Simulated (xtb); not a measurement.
**Geometry relaxation of CH7ClSi2 (part 3 of 3)**

Continued. System: CH7ClSi2. Method: GFN2-xTB (xtb 6.7.1). 

Geometry of the input (Å):
```
Si 1.0044  1.3061  -0.1601
C  -0.4939  0.2929  -0.2666
Si -0.5381  -1.3655  0.4594
Cl -2.3244  -2.3877  0.1411
H  0.8757  2.6090  -0.8896
H  1.3141  1.5296  1.2334
H  2.0434  0.6531  -0.8329
H  -1.4983  0.7862  0.0283
H  -0.6990  0.1043  -1.3457
H  0.4852  -2.2085  -0.1752
H  -0.2878  -1.3792  1.9884
```

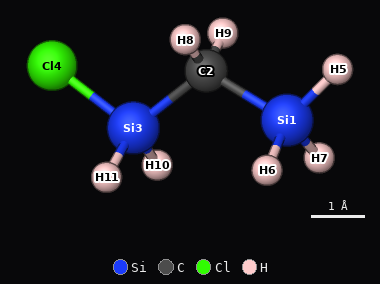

Figure 1. The geometry at step 4 of the log (ball-and-stick view, seen at a tilt; atoms are numbered from 1 in the order of the input).

The program's output, continued:
```
         :::::::::::::::::::::::::::::::::::::::::::::::::::::
         ::                     SUMMARY                     ::
         :::::::::::::::::::::::::::::::::::::::::::::::::::::
         :: total energy             -13.757511191954 Eh    ::
         :: gradient norm              0.000152296293 Eh/a0 ::
         :: HOMO-LUMO gap              5.595975939875 eV    ::
         ::.................................................::
         :: SCC energy               -13.868000150929 Eh    ::
         :: -> isotropic ES            0.031066509739 Eh    ::
         :: -> anisotropic ES          0.003817681272 Eh    ::
         :: -> anisotropic XC          0.004681897899 Eh    ::
         :: -> dispersion             -0.007731877497 Eh    ::
         :: repulsion energy           0.110488958976 Eh    ::
         :: add. restraining           0.000000000000 Eh    ::
         :: total charge              -0.000000000000 e     ::
         :::::::::::::::::::::::::::::::::::::::::::::::::::::

           -------------------------------------------------
          |                Property Printout                |
           -------------------------------------------------

    * Orbital Energies and Occupations

         #    Occupation            Energy/Eh            Energy/eV
      -------------------------------------------------------------
         1        2.0000           -1.0505561             -28.5871
         2        2.0000           -0.7378113             -20.0769
         3        2.0000           -0.7025228             -19.1166
         4        2.0000           -0.5523323             -15.0297
         5        2.0000           -0.4783865             -13.0176
         6        2.0000           -0.4558925             -12.4055
         7        2.0000           -0.4500098             -12.2454
         8        2.0000           -0.4440108             -12.0821
         9        2.0000           -0.4332437             -11.7892
        10        2.0000           -0.4321131             -11.7584
        11        2.0000           -0.4218298             -11.4786
        12        2.0000           -0.4184323             -11.3861
        13        2.0000           -0.4029080             -10.9637 (HOMO)
        14                         -0.1972596              -5.3677 (LUMO)
        15                         -0.1842659              -5.0141
        16                         -0.1835318              -4.9942
        17                         -0.1741900              -4.7400
        18                         -0.1647813              -4.4839
        19                         -0.1568013              -4.2668
        20                         -0.0781076              -2.1254
        21                         -0.0765268              -2.0824
        22                         -0.0533771              -1.4525
        23                         -0.0400337              -1.0894
        24                          0.0017590               0.0479
       ...                                ...                  ...
        38                          0.8603689              23.4118
      -------------------------------------------------------------
                  HL-Gap            0.2056483 Eh            5.5960 eV
             Fermi-level           -0.3000838 Eh           -8.1657 eV

     #   Z          covCN         q      C6AA      α(0)
     1  14 Si       3.677     0.445    98.664    19.032
     2   6 C        3.599    -0.254    26.363     7.429
     3  14 Si       3.565     0.494    98.850    19.131
     4  17 Cl       0.804    -0.267   107.526    15.863
     5   1 H        0.918    -0.096     5.410     3.638
     6   1 H        0.918    -0.107     5.799     3.766
     7   1 H        0.918    -0.106     5.792     3.764
     8   1 H        0.924     0.026     2.649     2.545
     9   1 H        0.924     0.026     2.650     2.546
    10   1 H        0.919    -0.081     4.928     3.472
    11   1 H        0.919    -0.081     4.935     3.475

 Mol. C6AA /au·bohr⁶  :       2488.205237
 Mol. C8AA /au·bohr⁸  :      97364.602853
 Mol. α(0) /au        :         84.660498

Wiberg/Mayer (AO) data.
largest (>0.10) Wiberg bond orders for each atom

 ---------------------------------------------------------------------------
     #   Z sym  total        # sym  WBO       # sym  WBO       # sym  WBO
 ---------------------------------------------------------------------------
     1  14 Si   3.626 --     2 C    0.908     6 H    0.900     7 H    0.899
                             5 H    0.897
     2   6 C    3.967 --     8 H    0.977     9 H    0.977     3 Si   0.930
                             1 Si   0.908
     3  14 Si   3.820 --     4 Cl   1.076     2 C    0.930    10 H    0.889
                            11 H    0.889
     4  17 Cl   1.185 --     3 Si   1.076
     5   1 H    0.990 --     1 Si   0.897
     6   1 H    0.989 --     1 Si   0.900
     7   1 H    0.989 --     1 Si   0.899
     8   1 H    0.999 --     2 C    0.977
     9   1 H    0.999 --     2 C    0.977
    10   1 H    0.994 --     3 Si   0.889
    11   1 H    0.993 --     3 Si   0.889
 ---------------------------------------------------------------------------

Topologies differ in total number of bonds
Writing topology from bond orders to xtbtopo.mol

molecular dipole:
                 x           y           z       tot (Debye)
 q only:        0.825       0.523       0.088
   full:        0.597       0.484       0.011       1.953
molecular quadrupole (traceless):
                xx          xy          yy          xz          yz          zz
 q only:       -2.675      -5.205      -0.638       0.119      -0.304       3.312
  q+dip:       -3.668      -7.829      -1.668      -0.012       0.151       5.336
   full:       -3.020      -6.586      -1.305       0.158      -0.053       4.326

           -------------------------------------------------
          |                Geometry Summary                 |
           -------------------------------------------------

      molecular mass/u    :      110.6902562
   center of mass at/Å    :       -0.6489630      -0.7377821       0.0989837
  moments of inertia/u·Å² :        0.3741561E+02   0.4384781E+03   0.4612312E+03
rotational constants/cm⁻¹ :        0.4505507E+00   0.3844578E-01   0.3654920E-01

 * 10 selected distances

     #   Z          #   Z                                           value/Å
     1  14 Si       2   6 C                                       1.9013387
     2   6 C        3  14 Si                                      1.8947940
     3  14 Si       4  17 Cl                                      2.0235084 (max)
     1  14 Si       5   1 H                                       1.4651879
     1  14 Si       6   1 H                                       1.4634979
     1  14 Si       7   1 H                                       1.4636086
     2   6 C        8   1 H                                       1.0913664 (min)
     2   6 C        9   1 H                                       1.0913682
     3  14 Si      10   1 H                                       1.4612492
     3  14 Si      11   1 H                                       1.4613613

 * 4 distinct bonds (by element types)

   Z      Z             #   av. dist./Å        max./Å        min./Å
   1 H    6 C           2     1.0913673     1.0913682     1.0913664
   1 H   14 Si          5     1.4629810     1.4651879     1.4612492
   6 C   14 Si          2     1.8980663     1.9013387     1.8947940
  14 Si  17 Cl          1     2.0235084     2.0235084     2.0235084

optimized geometry written to: xtbopt.xyz

           -------------------------------------------------
          | TOTAL ENERGY              -13.757511191954 Eh   |
          | GRADIENT NORM               0.000152296293 Eh/α |
          | HOMO-LUMO GAP               5.595975939875 eV   |
           -------------------------------------------------

------------------------------------------------------------------------
------------------------------------------------------------------------
 total:
 *  cpu-time:     0 d,  0 h,  0 min,  0.096 sec
 * ratio c/w:     0.998 speedup
 SCF:
 *  cpu-time:     0 d,  0 h,  0 min,  0.011 sec
 * ratio c/w:     1.000 speedup
 ANC optimizer:
 *  cpu-time:     0 d,  0 h,  0 min,  0.073 sec
 * ratio c/w:     0.998 speedup
```

File xtbopt.xyz:
```
11
 energy: -13.757511191954 gnorm: 0.000152296293 xtb: 6.7.1
Si           1.00973726510771        1.31458273584713       -0.16959050456539
C           -0.57173294084328        0.27475715236053       -0.35070610133419
Si          -0.51379271807023       -1.43323841743594        0.46760776821893
Cl          -2.28923355219089       -2.36363529531481        0.19055750584695
H            0.81046295616915        2.60837981534104       -0.82773489490233
H            1.29552094059175        1.52673381484037        1.24996766346767
H            2.12989688438467        0.61269946837097       -0.79788335484448
H           -1.40919086096631        0.84034693447408        0.06142586178171
H           -0.78994959821500        0.15453973462393       -1.41325665791533
H            0.51565417059694       -2.27393065006376       -0.13961905291144
H           -0.30597254656450       -1.32082529304356        1.90974176715791
```

Trajectory as extended XYZ (Å, eV, eV/Å), 9 frames, from step=0 to step=8:
```
11
Properties=species:S:1:pos:R:3 step=0 energy=-373.87583
Si    1.0044    1.3061   -0.1601
C    -0.4939    0.2929   -0.2666
Si   -0.5381   -1.3655    0.4594
Cl   -2.3244   -2.3877    0.1411
H     0.8757    2.6090   -0.8896
H     1.3141    1.5296    1.2334
H     2.0434    0.6531   -0.8329
H    -1.4983    0.7862    0.0283
H    -0.6990    0.1043   -1.3457
H     0.4852   -2.2085   -0.1752
H    -0.2878   -1.3792    1.9884
11
Properties=species:S:1:pos:R:3 step=1 energy=-374.29659
Si    0.9978    1.3221   -0.1630
C    -0.5433    0.2751   -0.3005
Si   -0.5155   -1.4192    0.4880
Cl   -2.2984   -2.3428    0.1527
H     0.8402    2.6126   -0.8640
H     1.3156    1.5442    1.2422
H     2.0767    0.6260   -0.8303
H    -1.4596    0.8203    0.0406
H    -0.7250    0.1138   -1.3767
H     0.5019   -2.2393   -0.1681
H    -0.3090   -1.3724    1.9596
11
Properties=species:S:1:pos:R:3 step=2 energy=-374.35400
Si    1.0039    1.3273   -0.1652
C    -0.5652    0.2782   -0.3327
Si   -0.5184   -1.4287    0.4831
Cl   -2.2941   -2.3424    0.1836
H     0.8151    2.6153   -0.8375
H     1.3139    1.5478    1.2475
H     2.1055    0.6109   -0.8122
H    -1.4316    0.8301    0.0373
H    -0.7512    0.1299   -1.3996
H     0.5100   -2.2561   -0.1414
H    -0.3065   -1.3719    1.9175
11
Properties=species:S:1:pos:R:3 step=3 energy=-374.35966
Si    1.0074    1.3208   -0.1663
C    -0.5673    0.2723   -0.3456
Si   -0.5127   -1.4374    0.4734
Cl   -2.2988   -2.3457    0.1888
H     0.8018    2.6141   -0.8243
H     1.3074    1.5399    1.2495
H     2.1201    0.6133   -0.8063
H    -1.4169    0.8349    0.0484
H    -0.7667    0.1376   -1.4107
H     0.5158   -2.2715   -0.1446
H    -0.3088   -1.3378    1.9181
11
Properties=species:S:1:pos:R:3 step=4 energy=-374.36061
Si    1.0098    1.3188   -0.1674
C    -0.5682    0.2729   -0.3511
Si   -0.5156   -1.4354    0.4713
Cl   -2.2941   -2.3583    0.1906
H     0.8021    2.6130   -0.8222
H     1.3029    1.5329    1.2506
H     2.1283    0.6177   -0.8028
H    -1.4107    0.8388    0.0520
H    -0.7769    0.1465   -1.4152
H     0.5087   -2.2798   -0.1397
H    -0.3049   -1.3266    1.9144
11
Properties=species:S:1:pos:R:3 step=5 energy=-374.36082
Si    1.0105    1.3162   -0.1687
C    -0.5690    0.2728   -0.3533
Si   -0.5144   -1.4351    0.4660
Cl   -2.2932   -2.3628    0.1974
H     0.8059    2.6112   -0.8228
H     1.2966    1.5247    1.2513
H     2.1335    0.6220   -0.7999
H    -1.4076    0.8380    0.0565
H    -0.7854    0.1538   -1.4165
H     0.5124   -2.2819   -0.1371
H    -0.3079   -1.3186    1.9077
11
Properties=species:S:1:pos:R:3 step=6 energy=-374.36090
Si    1.0098    1.3152   -0.1695
C    -0.5699    0.2729   -0.3521
Si   -0.5143   -1.4338    0.4687
Cl   -2.2912   -2.3613    0.1919
H     0.8076    2.6101   -0.8245
H     1.2953    1.5245    1.2505
H     2.1320    0.6190   -0.7996
H    -1.4086    0.8379    0.0589
H    -0.7862    0.1523   -1.4150
H     0.5119   -2.2781   -0.1385
H    -0.3049   -1.3182    1.9098
11
Properties=species:S:1:pos:R:3 step=7 energy=-374.36093
Si    1.0097    1.3152   -0.1694
C    -0.5706    0.2738   -0.3514
Si   -0.5139   -1.4336    0.4682
Cl   -2.2905   -2.3615    0.1917
H     0.8084    2.6096   -0.8258
H     1.2957    1.5258    1.2503
H     2.1306    0.6160   -0.7991
H    -1.4092    0.8390    0.0592
H    -0.7869    0.1526   -1.4141
H     0.5138   -2.2761   -0.1392
H    -0.3058   -1.3205    1.9102
11
Properties=species:S:1:pos:R:3 step=8 energy=-374.36095
Si    1.0097    1.3146   -0.1696
C    -0.5717    0.2748   -0.3507
Si   -0.5138   -1.4332    0.4676
Cl   -2.2892   -2.3636    0.1906
H     0.8105    2.6084   -0.8277
H     1.2955    1.5267    1.2500
H     2.1299    0.6127   -0.7979
H    -1.4092    0.8404    0.0614
H    -0.7900    0.1545   -1.4133
H     0.5157   -2.2739   -0.1396
H    -0.3060   -1.3208    1.9097
```

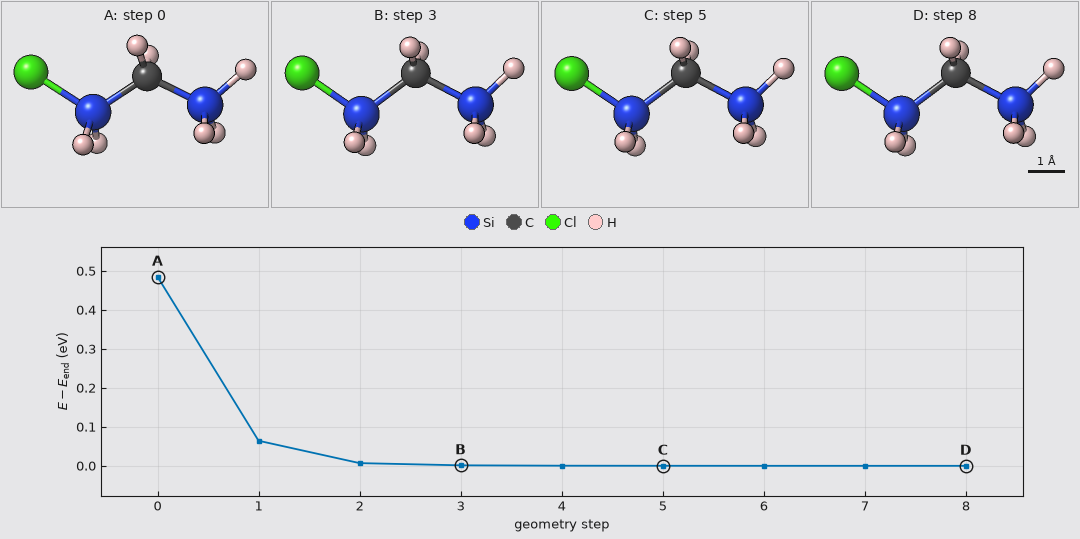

Figure 2. Frames of the relaxation (ball-and-stick view, seen on its broad side) above the curves, on which the letters mark them (steps are counted from 0).

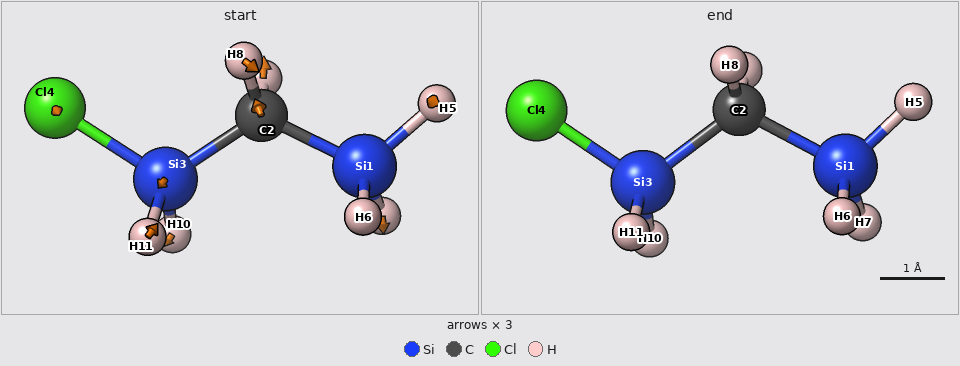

Figure 3. Before (left) and after (right) the relaxation, at one scale (ball-and-stick view, seen on its broad side). The orange arrows give the displacements, magnified 3 times. After 8 geometry steps the energy has fallen by 0.485 eV. The atom that moves furthest after the best rigid fit is H9 (0.12 Å). By element the largest moves are H 0.12 Å, C 0.12 Å, Si 0.07 Å, Cl 0.07 Å. Among the contacts that change: Si1–C2 1.812 → 1.901 Å, Si3–H11 1.549 → 1.461 Å, C2–Si3 1.811 → 1.895 Å, C2–H8 1.157 → 1.091 Å. Among the angles that change: Si1–C2–H8 117.7° → 108.6°, H8–C2–H9 99.2° → 105.7°, H5–Si1–H7 103.6° → 109.6°. (Atoms are counted from 1 in the order of the input.)

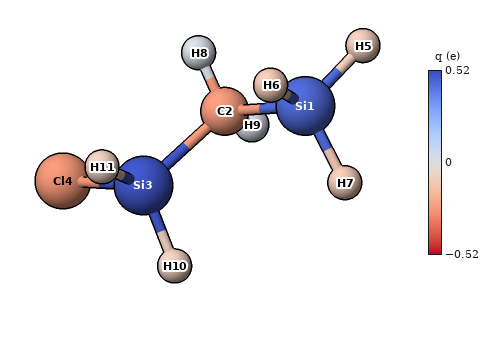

Figure 4. Mulliken charges, as the colour of each atom (ball-and-stick view, seen at a tilt; atoms are numbered from 1 in the order of the input). By element: Si +0.45 to +0.49, C −0.25, Cl −0.27 and H −0.11 to +0.03 e.

Key numbers:

```json
{"quantity": "outcome", "value": "converged"}
{"quantity": "electrons treated", "value": "26"}
{"quantity": "total energy", "value": "−13.757511 hartree"}
{"quantity": "dispersion energy", "value": "−0.007732 hartree"}
{"quantity": "basis functions", "value": "41"}
{"quantity": "HOMO", "value": "−10.96 eV"}
{"quantity": "LUMO", "value": "−5.37 eV"}
{"quantity": "dipole moment", "value": "1.95 D"}
{"quantity": "peak memory", "value": "0.073 GiB"}
```

Remarks:

Settings noted for this run: method = gfn2-xtb; task = optimise; x = {"opt_engine": "rf"}; opt_level = tight; partner = base.
